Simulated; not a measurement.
# Run report: CaCu$_{2}$Si$_{2}$, single-point calculation

CaCu$_{2}$Si$_{2}$ (I4/mmm, 5 atoms in the cell), computed with DFT, PBE, plane waves, PAW, spin-polarised.

The structure was built on a prototype by a generator; it need not be a known phase.

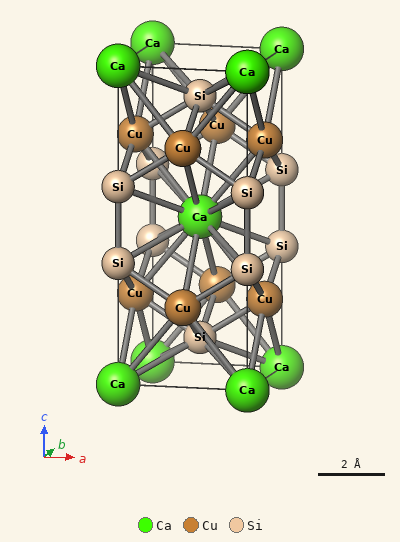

**Figure 1.** The input geometry (ball-and-stick view of the cell 2 times as large as that of the calculation, set on its symmetry axes, seen slightly off an axis). An atom can appear more than once, as a periodic image.

**Input**
```yaml
crystal:
  lattice:
    - [-2.03566621706, 2.03566621706, 4.923337459012]
    - [2.03566621706, -2.03566621706, 4.923337459012]
    - [2.03566621706, 2.03566621706, -4.923337459012]
  atoms:
    - { symbol: Ca, position: [-2.507731726335e-34, 3.974117227328e-34, 1.466385500993e-34] }
    - { symbol: Cu, position: [0.75, 0.25, 0.5] }
    - { symbol: Cu, position: [0.25, 0.75, 0.5] }
    - { symbol: Si, position: [0.3796226657418, 0.3796226657418, -5.395747347419e-34] }
    - { symbol: Si, position: [0.6203773342582, 0.6203773342582, -3.146711331532e-34] }
basis:
  ecutwfc: 420
  ecutrho_ratio: 4
kpoints:
  mp_grid: { grid: [6, 6, 6] }
hamiltonian:
  xc: pbe
scf:
  occupations: { method: gaussian, width: 0.05 }
  convergence: { dr2_threshold: 1.0e-09 }
output:
  forces: true
  stress: true
magnetization:
  spin_polarized: true
```

Launch command:
```bash
dft run input.yaml --threads 4 --pin off --max-ram 8192MiB --backend cpu --events-out ev --progress --plain --runs-dir out
```

**Output**
```
Warning: output.stress: scf.convergence.dr2_threshold = 1e-9 eV is looser than the 5e-10 eV advised for a printed stress (1e-10 eV for each atom of the cell: 5). What an SCF threshold leaves in a stress goes as its square root, and in the free energy as the threshold itself, and one threshold admits the most on a small cell: of the crystals measured, under no hybrid functional and no lock of the moments, on runs that ended without the residual-converged pass, on stresses that held no estimate of that error, the worst erred by over 100 MPa in a component at 1e-7 eV an atom and by under 5 at 1e-10. Set scf.convergence.dr2_threshold to 5e-10 eV or tighter. The threshold is an SCF's pass mark: one that does not reach it within its budget of iterations ends unconverged, or closes short of it on a stop that the run arms, and scf.convergence.dr2_threshold's page says what that costs each kind of run
Engine: dft, aarch64-unknown-linux-gnu
Pseudopotentials: kind: paw
Pseudopotential: Ca, paw, valence charge 10, recommended cutoff 420 eV (normal), Ca.paw
Pseudopotential: Cu, paw, valence charge 19, recommended cutoff 420 eV (normal), Cu.paw
Pseudopotential: Si, paw, valence charge 4, recommended cutoff 420 eV (normal), Si.paw
Functional definition: PBE
  parameter kappa = 0.804
  parameter beta = 0.06672455060314922
  exchange = pbe_x(kappa = kappa, mu = beta*pi^2/3)
  correlation = pbe_c(beta = beta)
Crystal: 5 atoms, lattice volume = 81.608 Å³
Basis set: ecut = 420 eV, 1637 PW (Γ), exchange–correlation on 80×80×80 points (8 copies of the dense FFT grid, shifted against one another)
Bands: 34, of which v1, the nominal top of the filled ones, is band 28 counted from 1 (27 counted from 0)
Symmetry: 16 space group operations
Space group: I4/mmm (ITA 139), of the structure as read, at distance tolerance 4.3e-5 Å
k-points: 30 of 216
Non-local potential: Ca, projectors of the file, l = 0: 3, l = 1: 2, l = 2: 2
Non-local potential: Cu, projectors of the file, l = 0: 3, l = 1: 2, l = 2: 3, l = 3: 1
Non-local potential: Si, projectors of the file, l = 0: 2, l = 1: 2, l = 2: 2
PAW form: soft (Blöchl's): semilocal exchange-correlation on the pseudo side does not see the compensation charge
PAW one-centre angular grid: Ca, 110 points (default); XC on 64 Gauss nodes
PAW one-centre angular grid: Cu, 590 points (default); XC on 64 Gauss nodes
PAW one-centre angular grid: Si, 110 points (default); XC on 64 Gauss nodes
Initial density: superposition of atomic densities (chi_scale 0.1, normalization cell, long waves kept (reshape's long-wave potential 0.00 eV rms))
Initial wavefunctions: pseudopotential atomic-orbital guess
Functional: x = pbe(κ = 0.804, μ = 0.2195149727645171), c = pbe(β = 0.06672455060314922)
SCF iter   1: F=—  HF=-16356.369060 eV  |F-HF|=—  |Δ(HF+E_count)|=         —  Δρ=2.95e-1 (↑2.95e-1 ↓2.95e-1)  dr2=2.70e2  dr2_m=0.00e0  M=0.000 μB ∫|m|=0.000 μB  β_m=0.30  ethr=3.10e-3  ⟨swp⟩=8.9  Hψ=5250  notcnv=0
preconditioner: auto → Kerker (q_TF=auto, 2.562 Å⁻¹)  [metal: Δε(μ)=0.020 eV  Ē_g=4.698 eV  σ=0.050 eV  W_gap=0.21  n_scr=32 (ndim 8)  ℏωp=23.3 eV  f_vac=0.000  D(μ)=4.68/eV (n_scr^D=36)]
spin=Collinear: Kerker preconditioning applied to the charge; magnetization (m = ρ↑ − ρ↓) channel mixes plain (no charge-response kernel on spin).
SCF iter   2: F=—  HF=-16353.234149 eV  |F-HF|=—  |Δ(HF+E_count)|=    3.13e0  Δρ=1.36e-1 (↑1.36e-1 ↓1.36e-1)  dr2=2.86e1  dr2_m=0.00e0  M=0.000 μB ∫|m|=0.000 μB  β_m=0.25  ethr=3.10e-3  ⟨swp⟩=4.2  Hψ=3279  notcnv=0  defer=26
preconditioner: auto → Resta (q_TF=auto, 2.562 Å⁻¹)  ε∞=5.8  [insulator: Δε(μ)=0.051 eV  Ē_g=11.626 eV  σ=0.050 eV  W_gap=0.50  n_scr=32 (ndim 8)  ℏωp=25.3 eV  f_vac=0.000  D(μ)=1.33/eV (n_scr^D=10)  ε∞_Penn≈5.8]
spin=Collinear: Resta preconditioning applied to the charge; magnetization (m = ρ↑ − ρ↓) channel mixes plain (no charge-response kernel on spin).
SCF iter   3: F=—  HF=-16341.882173 eV  |F-HF|=—  |Δ(HF+E_count)|=    1.14e1  Δρ=4.72e-2 (↑4.72e-2 ↓4.72e-2)  dr2=2.95e0  dr2_m=0.00e0  M=0.000 μB ∫|m|=0.000 μB  β_m=0.37  ethr=3.10e-3  ⟨swp⟩=3.1  Hψ=2759  notcnv=0  defer=43
SCF iter   4: F=—  HF=-16339.148240 eV  |F-HF|=—  |Δ(HF+E_count)|=    2.73e0  Δρ=4.75e-2 (↑1.95e-2 ↓4.75e-2)  dr2=1.40e0  dr2_m=6.98e-1  M=2.354 μB ∫|m|=2.354 μB  ethr=3.10e-3  ⟨swp⟩=2.1  Hψ=2240  notcnv=0  defer=45
Mixer restart at iter 4: flushing history
SCF iter   5: F=—  HF=-16340.648286 eV  |F-HF|=—  |Δ(HF+E_count)|=         —  Δρ=3.66e-2 (↑3.66e-2 ↓1.74e-2)  dr2=7.45e-1  dr2_m=4.60e-1  M=0.427 μB ∫|m|=0.430 μB  β_m=0.37  ethr=2.50e-3  ⟨swp⟩=4.0  Hψ=3846  notcnv=0  defer=33
SCF iter   6: F=—  HF=-16340.727840 eV  |F-HF|=—  |Δ(HF+E_count)|=   7.96e-2  Δρ=3.19e-2 (↑1.07e-2 ↓3.19e-2)  dr2=2.94e-1  dr2_m=2.58e-1  M=0.243 μB ∫|m|=0.249 μB  β_m=0.43  ethr=1.33e-3  ⟨swp⟩=2.4  Hψ=3381  notcnv=0  defer=68
SCF iter   7: F=—  HF=-16340.826346 eV  |F-HF|=—  |Δ(HF+E_count)|=   9.85e-2  Δρ=1.98e-2 (↑1.98e-2 ↓7.64e-3)  dr2=2.22e-1  dr2_m=1.15e-1  M=0.089 μB ∫|m|=0.109 μB  β_m=0.26  ethr=5.24e-4  ⟨swp⟩=2.2  Hψ=4207  notcnv=0  defer=95
SCF iter   8: F=—  HF=-16340.849208 eV  |F-HF|=—  |Δ(HF+E_count)|=   2.29e-2  Δρ=7.33e-3 (↑2.45e-3 ↓7.33e-3)  dr2=2.20e-2  dr2_m=1.31e-2  M=0.020 μB ∫|m|=0.039 μB  β_m=0.50  ethr=3.97e-4  ⟨swp⟩=2.1  Hψ=3254  notcnv=0  defer=92
Mixer restart at iter 8: flushing history
SCF iter   9: F=—  HF=-16340.858428 eV  |F-HF|=—  |Δ(HF+E_count)|=         —  Δρ=1.14e-3 (↑1.14e-3 ↓1.14e-3)  dr2=2.32e-3  dr2_m=0.00e0  M=0.000 μB ∫|m|=0.000 μB  β_m=0.50  ethr=3.93e-5  ⟨swp⟩=6.3  Hψ=2604  notcnv=0  defer=20
SCF iter  10: F=—  HF=-16340.858588 eV  |F-HF|=—  |Δ(HF+E_count)|=   1.60e-4  Δρ=5.26e-4 (↑5.26e-4 ↓5.26e-4)  dr2=8.44e-4  dr2_m=0.00e0  M=0.000 μB ∫|m|=0.000 μB  β_m=0.48  ethr=4.14e-6  ⟨swp⟩=2.0  Hψ=1636  notcnv=0  defer=24
SCF iter  11: F=—  HF=-16340.858483 eV  |F-HF|=—  |Δ(HF+E_count)|=   1.04e-4  Δρ=7.03e-4 (↑7.03e-4 ↓7.03e-4)  dr2=9.73e-4  dr2_m=0.00e0  M=0.000 μB ∫|m|=0.000 μB  β_m=0.39  ethr=1.51e-6  ⟨swp⟩=2.0  Hψ=1751  notcnv=0  defer=24
SCF iter  12: F=—  HF=-16340.858378 eV  |F-HF|=—  |Δ(HF+E_count)|=   1.06e-4  Δρ=8.27e-5 (↑8.27e-5 ↓8.27e-5)  dr2=2.49e-5  dr2_m=0.00e0  M=0.000 μB ∫|m|=0.000 μB  β_m=0.73  ethr=1.51e-6  ⟨swp⟩=2.0  Hψ=1267  notcnv=0  defer=24
SCF iter  13: F=—  HF=-16340.858371 eV  |F-HF|=—  |Δ(HF+E_count)|=   6.49e-6  Δρ=5.46e-5 (↑5.46e-5 ↓5.46e-5)  dr2=6.74e-6  dr2_m=0.00e0  M=0.000 μB ∫|m|=0.000 μB  β_m=0.87  ethr=4.44e-8  ⟨swp⟩=2.0  Hψ=1423  notcnv=0  defer=24
SCF iter  14: F=—  HF=-16340.858366 eV  |F-HF|=—  |Δ(HF+E_count)|=   5.52e-6  Δρ=1.05e-5 (↑1.05e-5 ↓1.05e-5)  dr2=2.15e-7  dr2_m=0.00e0  M=0.000 μB ∫|m|=0.000 μB  β_m=0.85  ethr=1.20e-8  ⟨swp⟩=2.0  Hψ=1272  notcnv=0  defer=24
SCF iter  15: F=—  HF=-16340.858376 eV  |F-HF|=—  |Δ(HF+E_count)|=   1.04e-5  Δρ=5.05e-6 (↑5.05e-6 ↓5.05e-6)  dr2=6.26e-8  dr2_m=0.00e0  M=0.000 μB ∫|m|=0.000 μB  β_m=0.92  ethr=3.84e-10  ⟨swp⟩=1.6  Hψ=1196  notcnv=0  defer=24
SCF iter  16: F=-16340.858376 eV  HF=-16340.858376 eV  |F-HF|=2.36e-11  |Δ(HF+E_count)|=   1.48e-9  Δρ=2.98e-7 (↑2.98e-7 ↓2.98e-7)  dr2=2.75e-10  dr2_m=0.00e0  M=0.000 μB ∫|m|=0.000 μB  ethr=1.79e-12  ⟨swp⟩=3.1  Hψ=3852  notcnv=0
SCF 1 converged in 16 iterations: F = -16340.858376 eV  dr2 = 2.75e-10
  greatest PAW one-centre occupation: 1.000 electrons in one spin orbital (limit 2), on the Cu atom at site 2 (counted from 0), in its partial waves of l = 0
```

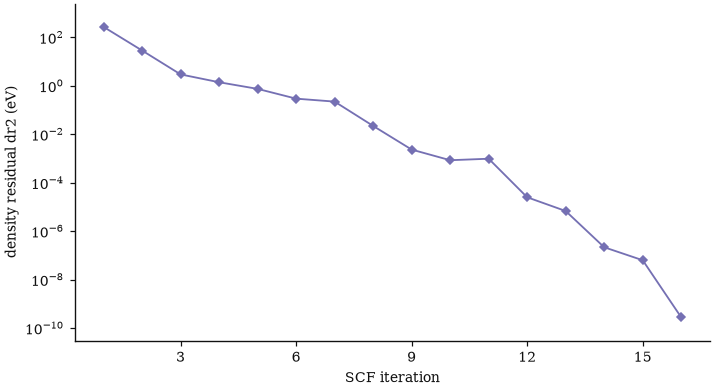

**Figure 2.** Convergence of the self-consistent field: density residual dr2 against the SCF iteration. The residual falls almost steadily, with no more than small rises.

```
SCF converged after 16 iterations
Magnetization: 0.0000 μB (28.0000 up, 28.0000 down)
Absolute magnetization: 0.0000 μB (∫|ρ↑−ρ↓|)
Spin contamination: 0.0000 ħ² per cell (⟨S²⟩ above its minimum at these occupations)
Per-site moments (μB) at R_I (Å): [(0.0, 1.2842503049355691), (0.0, 0.9911175894306962), (0.0, 0.9911175894306962), (0.0, 0.9778860942995176), (0.0, 0.9778860942995176)]
Free energy (F): -16340.858376 eV
Harris-Foulkes:  -16340.858376 eV  (|F-HF|=2.36e-11)
Internal energy: -16340.857741 eV  (E = F + TS)
E sigma→0 (E₀):  -16340.858059 eV
Entropy (-TS):   -0.000635 eV (-0.127 meV/atom)
Fermi energy:    10.939390 eV
--- Per-component energies (eV) ---
  E_band       = -1017.240766
  E_kinetic    = 960.592296
  E_local      = -12016.531779  (includes V_loc(G=0)·N_el)
  E_nonlocal   = 887.944573
  E_hartree    = 5306.757713
  E_xc         = -429.335161
  E_vxc        = -499.376853  (∫ρ·V_xc dr)
  E_paw        = -5204.165790  (= ΣΔE_a)
  E_vpaw       = -963.386174  (= ΣTr[D̂ρ^β])
  E_aug_tail   = 0.000537  (compensation charges beyond the density's cutoff)
  E_ewald      = -5846.120130
  E_smearing   = -0.000635  (= −TS)
  E_closure    = 0.000000  (closes the sum)
  Σ components = -16340.858376   (vs F -16340.858376, Δ=0.00e0)
--- Forces (eV/Å), atoms counted from 1 ---
  atom   1  Ca    -0.00000000     0.00000000    -0.00000000
  atom   2  Cu     0.00000000     0.00000000     0.00000000
  atom   3  Cu     0.00000000     0.00000000     0.00000000
  atom   4  Si     0.00000000    -0.00000000     0.20492111
  atom   5  Si     0.00000000    -0.00000000    -0.20492111
  max |Σ_I F_I| component: 7.11e-17 eV/Å
--- Stress (GPa, compression-positive) ---
        0.016471       0.000000       0.000000
        0.000000       0.016471       0.000000
        0.000000       0.000000       1.260272
  P = ⅓ Tr σ = 0.4311 GPa (4.311 kbar)
```

**Results in brief**

| quantity | value |
| --- | --- |
| outcome | converged |
| space group (tolerance 0.01 Å) | I4/mmm (139) |
| electrons treated | 56 |
| free energy | −16340.8584 eV |
| Fermi energy | 10.939 eV |
| net moment of the cell | 0.00 μB |
| integrated absolute moment | 0.00 μB |
| pressure | 0.43 GPa |
| largest force (length of the vector) | 0.205 eV/Å |
| hardware | 4 threads of Arm Neoverse V1, 24 GiB of memory available, shared host |
| wall time | 4.4 s (CPU time 16 s) |
| peak memory | 0.49 GiB |

**Notes**

Settings chosen away from the usual ones: kpoints.mp_grid.grid = [6, 6, 6], scf.convergence.dr2_threshold = 1e-09, magnetization = {"spin_polarized": true}. These settings are looser than, or depart from, a standard set-up, so the numbers are not reference values for this system. The program warns: spin is on but no starting moments are given; the SCF threshold is looser than advised for the printed stress.
